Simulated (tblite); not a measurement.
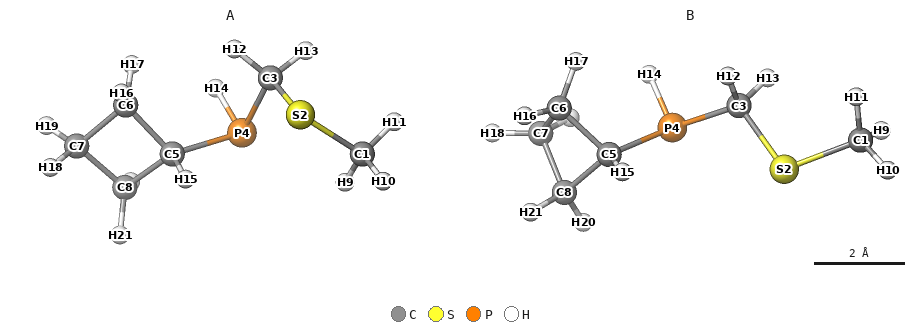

Two geometries of C6H13PS, drawn at one scale. One is the start of a relaxation, the other its converged end. Style: ball-and-stick. Shown at a tilt.

Theory: GFN2-xTB geometry optimisation, gas phase (tblite 0.8.0). 

Question: Which one is relaxed?

Answer: Structure A is the relaxed one. After 163 geometry steps the energy has fallen by 1.355 eV. H9 moves most after the best rigid fit: 2.08 Å. By element the largest moves are H 2.08 Å, S 1.70 Å, C 0.92 Å, P 0.70 Å. Near-neighbour distances that change, for instance: P4–H14 1.457 → 1.403 Å, C1–H11 1.114 → 1.087 Å, P4–C5 1.879 → 1.853 Å, C3–H13 1.115 → 1.092 Å. Bond angles that change, for instance: C3–P4–H14 108.3° → 93.2°, C3–P4–C5 112.2° → 97.5°, C5–P4–H14 104.9° → 95.8°. Groups turn about S2–C3 by about 95°, C5–C8 by about 50°, C5–C6 by about 50°.
